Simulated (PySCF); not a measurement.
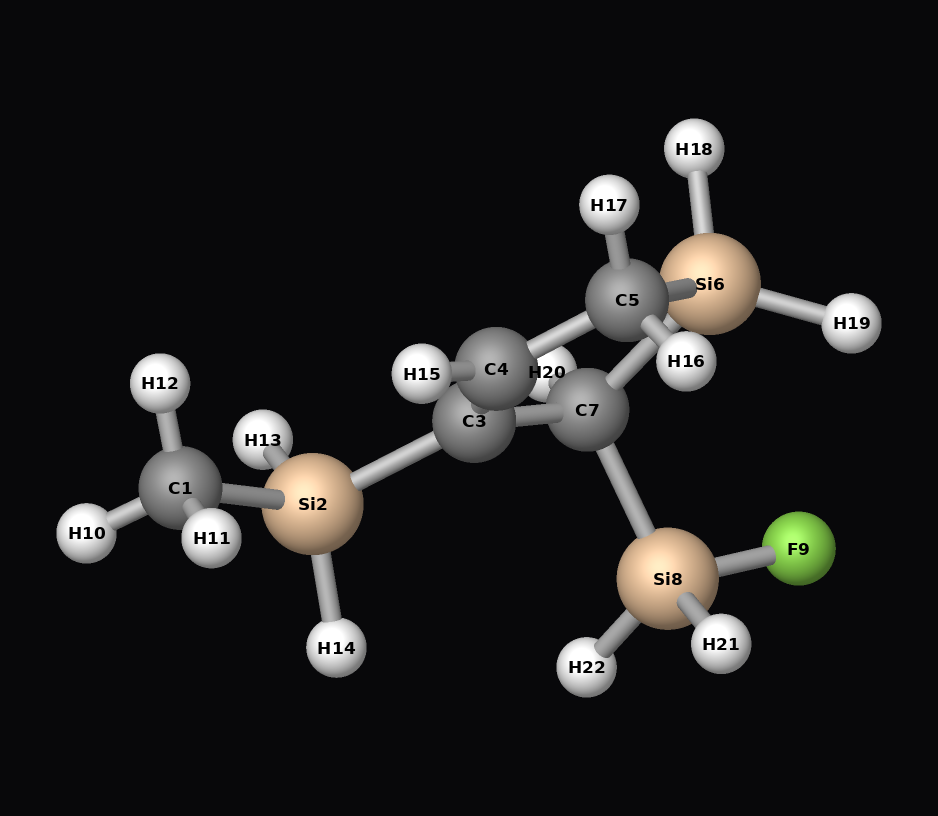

Every bond is drawn as one stick. Computed geometry: GFN2-xTB optimisation. No frequency run is at hand to confirm it as a minimum. Computed with PBE0/pcSseg-1 (PySCF 2.14.0).

Which bond between heavy atoms has the highest Mayer bond order?

Answer. C3–C4, 1.87, at a length of 1.332 Å.

List the Mayer bond orders of C1–Si2, Si2–C3, C3–C4, C3–C7, C4–C5, C5–Si6, Si6–C7, C7–Si8, Si8–F9 (bonds between heavy atoms, one of each equivalent set).

| bond | Mayer order | length (Å) |
| --- | --- | --- |
| C1–Si2 | 0.97 | 1.897 |
| Si2–C3 | 0.86 | 1.880 |
| C3–C4 | 1.87 | 1.332 |
| C3–C7 | 0.98 | 1.511 |
| C4–C5 | 1.04 | 1.499 |
| C5–Si6 | 0.90 | 1.905 |
| Si6–C7 | 0.86 | 1.917 |
| C7–Si8 | 0.87 | 1.895 |
| Si8–F9 | 0.90 | 1.617 |

The geometry is semi-empirical. Around Si such bond lengths and angles can be off by a tenth of an ångström or more and by several degrees, and values that hang on the shape move with them.

Timing: the PBE0/pcSseg-1 NMR shielding run behind this (22 atoms in its input) took 68 s (wall time) on one thread of Arm Neoverse V1, with a peak memory of 1.2 GiB. The host was shared with other jobs, which can slow a run.
